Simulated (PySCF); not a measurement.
C2N2Y (charge +1)

Input

```
mol = gto.M(atom='''
Y      0.00000     0.00000    -0.70703
C      1.84718    -0.00000     0.53134
N      2.85880    -0.00000     1.11614
C     -1.84718     0.00000     0.53134
N     -2.85880     0.00000     1.11614''',
    basis={'Y': 'def2-SVP', 'C': 'def2-SVP', 'N': 'def2-SVP'},
    ecp={'Y': 'def2-SVP'},
    charge=1, spin=0)
mf = dft.RKS(mol, xc='PBE0')
mf.grids.atom_grid = (75, 302)  # f atoms: at least (60, 302), unpruned
mf = mf.density_fit()  # Y def2-universal-JKFIT, C def2-universal-JKFIT, N def2-universal-JKFIT
mf.conv_tol = 1e-09; mf.max_cycle = 55
mf.kernel(dm0)
```

Run with:

```sh
OMP_NUM_THREADS=2 python run.py
```

Core potentials replace the inner electrons of Y.

The calculation used RKS PBE0, Y def2-SVP with ECP28, C def2-SVP, N def2-SVP; non-relativistic Hamiltonian with scalar-relativistic core potentials where named; density fitting (PySCF).

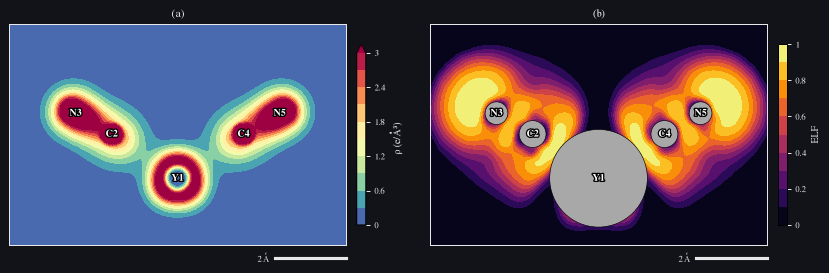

Figure 1. (a) electron density; (b) electron localisation function on the molecular plane. Grey discs cover the atomic cores in the ELF map.

Question: Interpret the plot.

Answer:
- The plane passes through Y, C and N nuclei.
- C–N (1.17 Å): the density is about 3.5 e/Å³ at the midpoint; the ELF peaks at about 0.85 between the atoms; a multiple bond.
- C–Y (2.22 Å): ρ at the midpoint is about 0.63 e/Å³; the ELF peaks at about 0.95 in the valence shell of C, 0.7 Å from its nucleus, and is about 0.35 at the midpoint.
- The ELF also peaks beside N3 and N5, away from the bonds: lone-pair regions.

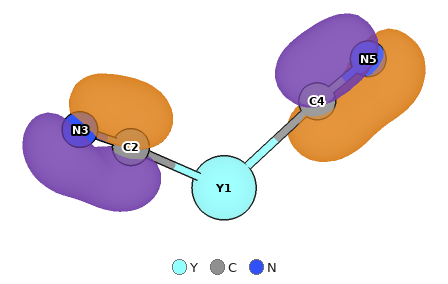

Figure 2. The HOMO at ±0.15 Å⁻³ᐟ² (orange and purple are the two phases), seen at a tilt.

Question: Where does this orbital lie, and at what energy?

Answer: Its weight (Hirshfeld) is mainly on N3 (about 25 %), N5 (about 25 %), C4 (about 20 %) and C2 (about 20 %); it is symmetric in the molecular plane (an in-plane orbital: σ, lone-pair or in-plane π type). Its energy is −14.27 eV.

Run time: the PySCF run behind this (5 atoms in its input) needed 6.9 s of wall time on 2 threads of Arm Neoverse V1. The host was shared, so the time is rough.
